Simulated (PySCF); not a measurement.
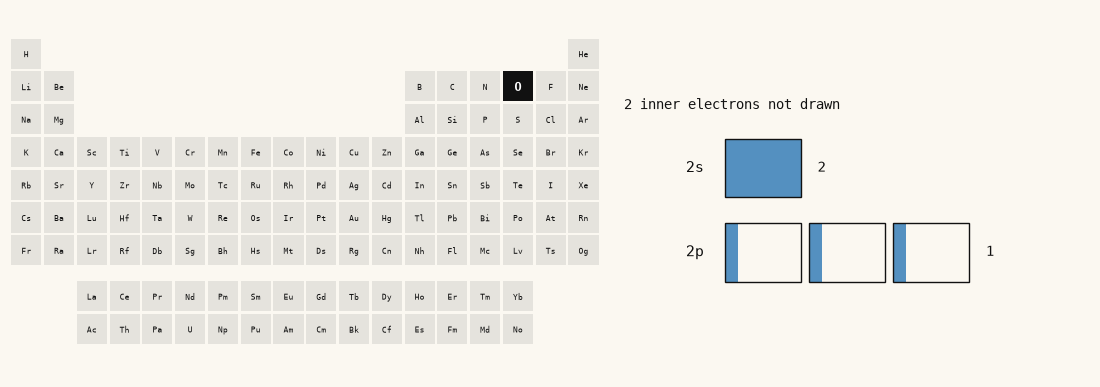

*Left, the place of oxygen in the periodic table; right, the outer shells of the nominal configuration: a box for each of the 2l + 1 orbitals, shaded by the share of the shell that is filled, with the electron count at the right.*

## Atomic calculation for O³⁺

O³⁺, configuration 1s2 2s2 2p1, multiplicity 2. Computed at this level: unrestricted HF, dyall-acv3z, spin-free X2C-1e, Gaussian nucleus (PySCF).

**The input**
```python
from pyscf import gto, scf, dft, mp, cc
import basis_set_exchange as bse
mol = gto.M(atom="O 0 0 0", charge=3, spin=1, symmetry="D2h",
            basis=gto.basis.parse(bse.get_basis("dyall-acv3z", elements=["O"], fmt="nwchem", header=False)),
            nucmod="G")
mf = scf.UHF(mol).sfx2c1e()
mf.irrep_nelec = {'Ag': (2, 2), 'B2u': (1, 0)}
mf.kernel()
```

The script is an equivalent of what the driver set up; the driver started from orbitals of its own, so the log can be shorter than this script's would be, and it computed the properties (radii, ⟨L²⟩, response) afterwards. It held the occupations shell by shell, which the script's counts by irreducible representation don't always enforce.

Launched within a batch (the task file carries these settings):
```bash
OMP_NUM_THREADS=1 python <driver script> TASK.json OUT
```

**Output (extracts)**
```
damping factor = 0
level_shift factor = 0
DIIS = <class 'pyscf.scf.diis.CDIIS'>
diis_start_cycle = 1
diis_space = 10
diis_damp = 0
SCF conv_tol = 1e-09
SCF conv_tol_grad = None
number electrons alpha = 3  beta = 2
cycle= 1 E= -71.1523716016003  delta_E= -0.004  |g|= 0.0266  |ddm|= 0.0256
cycle= 2 E= -71.1525609266855  delta_E= -0.000189  |g|= 0.00593  |ddm|= 0.00598
cycle= 3 E= -71.152571613769  delta_E= -1.07e-05  |g|= 0.000163  |ddm|= 0.00182
cycle= 4 E= -71.1525716221055  delta_E= -8.34e-09  |g|= 7.29e-06  |ddm|= 5.71e-05
cycle= 5 E= -71.1525716221223  delta_E= -1.69e-11  |g|= 6.24e-07  |ddm|= 2.83e-06
converged SCF energy = -71.1525716221223  <S^2> = 0.75291  2S+1 = 2.0029079
```

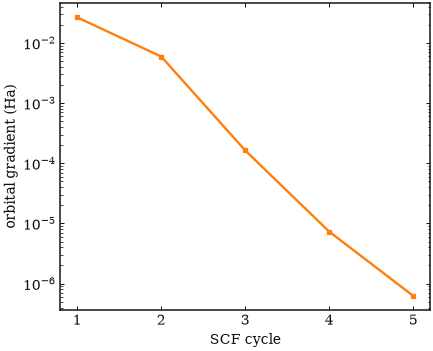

*Convergence: orbital gradient against the SCF cycle.*

The residual falls at every step. It goes from 0.027 to 6.2×10⁻⁷ in 5 steps.

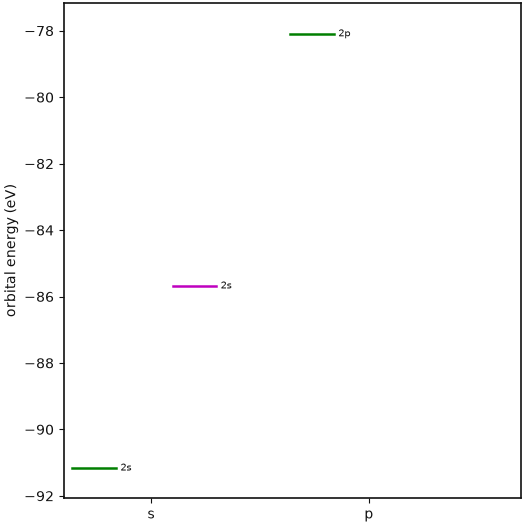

*Orbital energies of the mean field, from the top down to −91.2 eV, by angular momentum, α spin at the left of each column and β at the right; ×n counts the orbitals under one label.*

The highest filled orbital is 2p α at −78.1 eV, the lowest empty one p α at −53.5 eV.

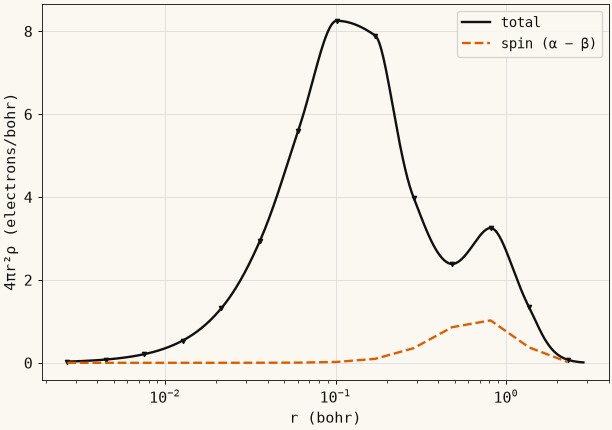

*Spherically averaged radial density 4πr²ρ of the mean field and its spin part; markers are the stored points, which are sparse, and the line is a monotone interpolation between them.*

The largest stored value is 8.25 electrons/bohr at r = 0.10 bohr. Root-mean-square radii of the shells: 1s 0.229, 2p 1.00, 2s 1.07 bohr.

**Results in brief**

- outcome: converged
- total energy: −71.152572 hartree
- ⟨S²⟩: 0.753
- ⟨L²⟩: 2.01
- SCF iterations: 5
- hardware: 1 CPU thread, shared host
- CPU time: 1.4 s (integrals apart)
